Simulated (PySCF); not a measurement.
C5H9GeN: NMR shielding calculation

System: C5H9GeN, SMILES C[NH][GeH]1[CH]=CC=[CH]1.
Method: GIAO PBE0/pcSseg-1 NMR shielding, non-relativistic, IEF-PCM acetonitrile (PySCF 2.14.0).

The geometry comes from this level: GFN2-xTB. It belongs to a series of runs on one base structure; here: solvent acetonitrile; PBE0/pcSseg-1; conv 1e-08. Figures and captions count atoms from 1; the log counts them from 0 in places.

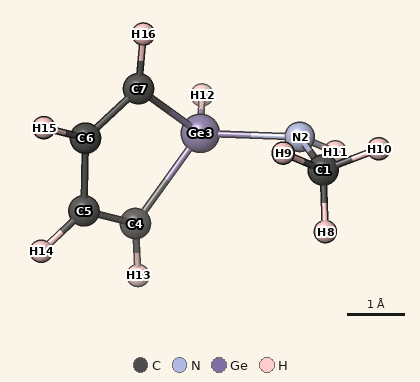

*The structure (ball-and-stick view, seen at a tilt; atoms are numbered from 1 in the order of the input). Sticks mark near contacts.*

Bond lengths as drawn: C–C 1.33 to 1.46 Å, C–Ge 1.96 to 1.98 Å, C–H 1.08 to 1.10 Å, C–N 1.45 Å, Ge–H 1.51 Å, Ge–N 1.83 Å and H–N 1.01 Å.

Input
```
{"job": {"kind": "nmr", "xc": "PBE0", "basis": "pcSseg-1", "solvent": "acetonitrile", "pop": true, "scf": {"conv": 1e-08}}, "charge": 0, "multiplicity": 1}
C      2.332318    -0.092671     0.223010
N      1.606326    -0.593036    -0.929568
Ge    -0.217167    -0.502263    -1.007381
C     -1.335393    -1.105636     0.508369
C     -1.950410    -0.038680     1.022162
C     -1.699677     1.263549     0.404370
C     -0.864043     1.311987    -0.635791
H      2.332542    -0.784004     1.073144
H      1.868684     0.839104     0.543987
H      3.368006     0.112401    -0.055692
H      2.004352    -1.465218    -1.251023
H     -0.535332    -1.115455    -2.350498
H     -1.468382    -2.097743     0.905444
H     -2.624672    -0.084681     1.867365
H     -2.196705     2.131539     0.817502
H     -0.628047     2.229750    -1.146811
```

The first line tells a small driver script what to run in PySCF; the rest is the geometry in Å.

Hardware: 1 CPU thread, shared host.

Launched with:
```bash
OMP_NUM_THREADS=1 python <driver script> task.json out
```

Output
```
final grid: 128424 points
cycle   1  E = -2326.7541228867  dE =  1.887e-01  |g| = 9.594e-01  |ddm| = 3.809e+00
cycle   2  E = -2326.7131095221  dE =  4.101e-02  |g| = 1.032e+00  |ddm| = 1.123e+00
cycle   3  E = -2326.8462817168  dE = -1.332e-01  |g| = 1.111e-01  |ddm| = 6.996e-01
cycle   4  E = -2326.8478843772  dE = -1.603e-03  |g| = 5.863e-02  |ddm| = 1.161e-01
cycle   5  E = -2326.8486128596  dE = -7.285e-04  |g| = 5.491e-03  |ddm| = 5.005e-02
cycle   6  E = -2326.8486184954  dE = -5.636e-06  |g| = 2.297e-03  |ddm| = 7.087e-03
cycle   7  E = -2326.8486197318  dE = -1.236e-06  |g| = 8.046e-04  |ddm| = 2.504e-03
cycle   8  E = -2326.8486199020  dE = -1.701e-07  |g| = 1.304e-04  |ddm| = 8.004e-04
cycle   9  E = -2326.8486199059  dE = -3.944e-09  |g| = 3.273e-05  |ddm| = 1.527e-04
converged SCF energy = -2326.8486199059

GIAO shielding tensors (ppm)
atom      isotropic    diamagn.    paramagn.     s11        s22        s33       span
  0 C      152.551     245.163     -92.612    128.033    141.274    188.345     60.312
  1 N      247.964     323.623     -75.660    215.939    256.907    271.045     55.107
  2 Ge    1352.535    2754.170   -1401.635   1200.342   1419.965   1437.298    236.956
  3 C       48.916     260.600    -211.684    -58.657     33.207    172.198    230.855
  4 C       34.011     254.622    -220.612    -86.224     43.215    145.041    231.265
  5 C       32.230     254.713    -222.483    -90.821     40.267    147.243    238.063
  6 C       54.196     258.928    -204.732    -50.487     40.856    172.217    222.704
  7 H       28.784      29.809      -1.025     23.665     26.685     36.001     12.335
  8 H       29.232      30.810      -1.578     24.096     28.900     34.700     10.604
  9 H       28.761      27.686       1.075     23.406     26.040     36.838     13.432
 10 H       31.040      31.792      -0.752     21.327     29.222     42.571     21.244
 11 H       26.464      28.406      -1.942     19.896     21.254     38.242     18.346
 12 H       25.264      32.135      -6.871     23.217     25.271     27.304      4.087
 13 H       24.353      30.403      -6.049     22.056     23.141     27.864      5.808
 14 H       24.293      30.401      -6.109     21.664     23.233     27.980      6.316
 15 H       25.421      31.754      -6.333     23.751     25.168     27.344      3.592
```

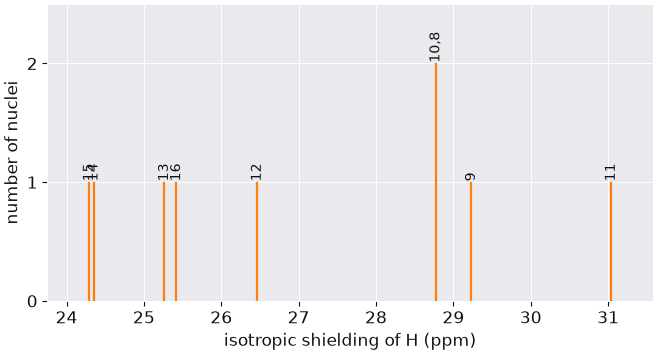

*Isotropic shieldings of the hydrogen nuclei in this fixed geometry, labelled by atom number; shielding grows to the right, so chemical shift grows to the left.*

The least shielded is H15 (24.3 ppm), the most shielded H11 (31.0 ppm).

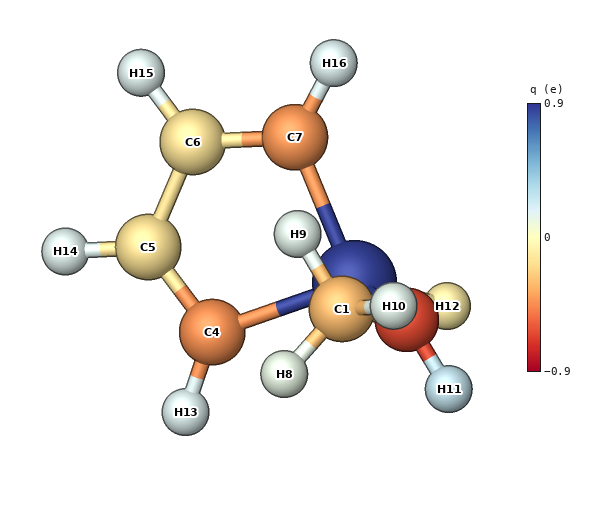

*IAO charges, as the colour of each atom (ball-and-stick view, seen at a tilt; atoms are numbered from 1 in the order of the input).*

By element: C −0.43 to −0.14, N −0.64, Ge +0.86 and H −0.09 to +0.26 e.

Key numbers

- outcome: converged
- total energy: −2326.848620 hartree
- HOMO: −6.50 eV
- LUMO: −1.50 eV
- dipole moment: 1.25 D
- isotropic shielding, C: 32.2 to 152.6 ppm
- isotropic shielding, N: 248.0 ppm
- isotropic shielding, Ge: 1352.5 ppm
- isotropic shielding, H: 24.3 to 31.0 ppm
- wall time: 28 s
- peak memory: 1.1 GiB

Remarks

Settings chosen away from the usual ones: solvent acetonitrile; PBE0/pcSseg-1; conv 1e-08. Spin–orbit coupling is left out, which matters for the heavy atoms.

Hardware used: one thread of Intel Xeon Platinum 8488C. The machine was shared with other jobs.
